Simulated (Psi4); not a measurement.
# CH3Cl (chloromethane) at BP86/cc-pVDZ (ints tolerance 1e-10, sweep point 5)

Aim: the vertical singlet–triplet gap of CH3Cl (chloromethane) at BP86/cc-pVDZ (ints tolerance 1e-10, sweep point 5), from 2 runs. Input form: a Python script.

The calculation is run with Psi4 1.11.

4 further runs of the same task are left out: 4 set aside as unsound or not needed.

**1. The structure to begin with**

The species is CH3Cl (5 atoms), meant as a singlet with charge 0. As SMILES, `CCl`. The coordinates come from a PBE0-D4/def2-TZVP relaxation.

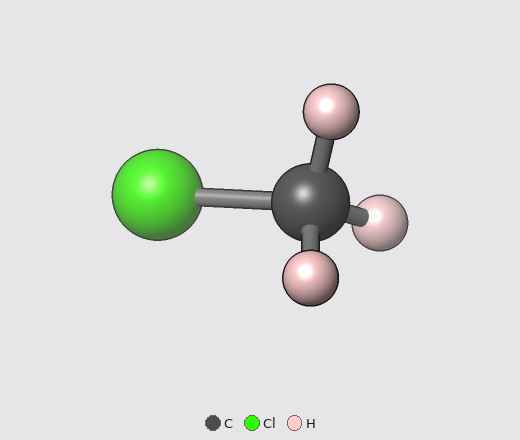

Viewed from a chosen angle; carbon dark grey, chlorine green, hydrogen pink.

**2. A single-point energy at BP86/cc-pVDZ (ints tolerance 1e-10, sweep point 5)**

File job.py:

```python
import psi4

psi4.set_memory(1600000000)
psi4.set_num_threads(1)
psi4.set_output_file('output.dat', False)

mol = psi4.geometry("""
C     -0.120900     0.010000     0.051300
Cl     1.469400    -0.290800    -0.672500
H     -0.284800    -0.715400     0.844700
H     -0.880000    -0.097100    -0.720100
H     -0.133800     1.019700     0.455100
units angstrom
symmetry c1
""")

psi4.set_options({
    'basis': 'cc-pVDZ',
    'reference': 'rks',
    'puream': True,
    'scf_type': 'direct',
    'dft_radial_points': 99,
    'dft_spherical_points': 590,
    'ints_tolerance': 1e-10,
    'maxiter': 60,
})

energy_value, wavefunction = psi4.energy('bp86', return_wfn=True)
print(f'total energy {energy_value:.8f} hartree = {energy_value * 27.211386:.5f} eV')
```

Command:

```
python job.py
```

output.dat:

```text
[...]
  Running in c1 symmetry.
[...]
  Nuclear repulsion =   51.538287153676670
[...]
  Multiplicity = 1
[...]
  Nalpha       = 13
  Nbeta        = 13
[...]
    Number of basis functions: 47
[...]
   @DF-RKS iter   1:  -499.96146522717640   -6.24063e-02   1.27087e-02 ADIIS/DIIS
[...]
   @RKS iter  12:  -500.15280943779749   -1.30846e-08   5.66333e-07 DIIS
[...]
    Orbital Energies [Eh]
    ---------------------
    Doubly Occupied:
       1A   -100.723874     2A     -9.965604     3A     -9.172842
       4A     -6.997858     5A     -6.985736     6A     -6.985735
       7A     -0.781116     8A     -0.612846     9A     -0.403535
      10A     -0.403513    11A     -0.376747    12A     -0.254804
      13A     -0.254799
[...]
  @RKS Final Energy:  -500.15280943779749
   => Energetics <=
    Nuclear Repulsion Energy =             51.5382871536766700
    One-Electron Energy =                -790.7909995403794028
    Two-Electron Energy =                 273.9324944253195326
    DFT Exchange-Correlation Energy =     -34.8325914764143079
    Empirical Dispersion Energy =           0.0000000000000000
    VV10 Nonlocal Energy =                  0.0000000000000000
    Total Energy =                       -500.1528094377974867
[...]
 Multipole Moments:
 ------------------------------------------------------------------------------------
     Multipole            Electronic (a.u.)      Nuclear  (a.u.)        Total (a.u.)
 ------------------------------------------------------------------------------------
 L = 1.  Multiply by 2.5417464519 to convert [e a0] to [Debye]
 Dipole X            :          3.7581780           -4.4075765           -0.6493985
 Dipole Y            :         -0.7109882            0.8338383            0.1228501
 Dipole Z            :         -1.7103399            2.0058950            0.2955551
 Magnitude           :                                                    0.7239912
[...]
```

Standard output:

```text
total energy -500.15280944 hartree = -13609.85116 eV
```

It took 7.2 s on 1 thread of Intel Xeon 6975P-C (Granite Rapids), shared host; peak memory 0.66 GiB.

**3. The triplet at the same level**

File ch3cl.py:

```python
import psi4

psi4.set_memory('1600 MB')
psi4.set_num_threads(1)
psi4.core.set_output_file('run.log', False)

mol = psi4.geometry("""
0 3
C     -0.120900     0.010000     0.051300
Cl     1.469400    -0.290800    -0.672500
H     -0.284800    -0.715400     0.844700
H     -0.880000    -0.097100    -0.720100
H     -0.133800     1.019700     0.455100
symmetry c1
""")

psi4.set_options({
    'reference': 'uks',
    'puream': True,
    'scf_type': 'direct',
    'dft_radial_points': 99,
    'dft_spherical_points': 590,
    'ints_tolerance': 1e-10,
    'maxiter': 150,
})

e_tot, wfn = psi4.energy('bp86/cc-pVDZ', return_wfn=True)
print(f'bp86/cc-pVDZ energy: {e_tot:.10f} Eh')
```

Command:

```
python ch3cl.py
```

run.log:

```text
[...]
  Running in c1 symmetry.
[...]
  Nuclear repulsion =   51.538287153676670
[...]
  Multiplicity = 3
[...]
  Nalpha       = 14
  Nbeta        = 12
[...]
    Number of basis functions: 47
[...]
   @DF-UKS iter   1:  -499.58018767339451    3.18871e-01   1.62068e-02 DIIS/ADIIS
[...]
   @UKS iter  25:  -499.89979774073709   -2.87184e-09   9.28679e-07 DIIS
[...]
   @S^2 Observed:                2.001892792E+00
[...]
    Orbital Energies [Eh]
    ---------------------
    Alpha Occupied:
       1A   -100.790660     2A     -9.906262     3A     -9.235690
       4A     -7.064729     5A     -7.052829     6A     -7.045258
       7A     -0.823965     8A     -0.623835     9A     -0.422012
      10A     -0.399982    11A     -0.394551    12A     -0.328554
      13A     -0.291514    14A     -0.022917
    Alpha Virtual:
      15A      0.052739    16A      0.092171    17A      0.101311
      18A      0.348018    19A      0.354188    20A      0.369405
      21A      0.433301    22A      0.463757    23A      0.491135
      24A      0.558840    25A      0.569039    26A      0.578666
[...]
  @UKS Final Energy:  -499.89979774073709
   => Energetics <=
    Nuclear Repulsion Energy =             51.5382871536766700
    One-Electron Energy =                -789.8896040875462177
    Two-Electron Energy =                 273.2769566205897149
    DFT Exchange-Correlation Energy =     -34.8254374274572811
    Empirical Dispersion Energy =           0.0000000000000000
    VV10 Nonlocal Energy =                  0.0000000000000000
    Total Energy =                       -499.8997977407370854
[...]
 Multipole Moments:
 ------------------------------------------------------------------------------------
     Multipole            Electronic (a.u.)      Nuclear  (a.u.)        Total (a.u.)
 ------------------------------------------------------------------------------------
 L = 1.  Multiply by 2.5417464519 to convert [e a0] to [Debye]
 Dipole X            :          4.3674681           -4.4075765           -0.0401084
 Dipole Y            :         -0.7897130            0.8338383            0.0441252
 Dipole Z            :         -2.0222480            2.0058950           -0.0163530
 Magnitude           :                                                    0.0618315
[...]
```

On the terminal:

```text
bp86/cc-pVDZ energy: -499.8997977407 Eh
```

It took 13 s on 1 thread of Intel Xeon 6975P-C (Granite Rapids), shared host; peak memory 0.66 GiB.

**4. Results**

At BP86/cc-pVDZ (ints tolerance 1e-10, sweep point 5):

| quantity | value |
| --- | --- |
| singlet: total energy | -500.15281 Eh |
| singlet: dipole moment | 1.84 D |
| singlet: HOMO energy | -6.93 eV |
| singlet: LUMO energy | 0.01 eV |
| singlet: HOMO–LUMO gap | 6.94 eV |
| triplet: total energy | -499.89980 Eh |
| triplet: dipole moment | 0.16 D |
| triplet: HOMO energy (highest over α and β) | -0.62 eV |
| triplet: ⟨S²⟩ | 2.002 |
| vertical energy of the triplet above the singlet | 6.885 eV |

**Reading.** At this shape the triplet lies 6.88 eV (664 kJ/mol) above the singlet.
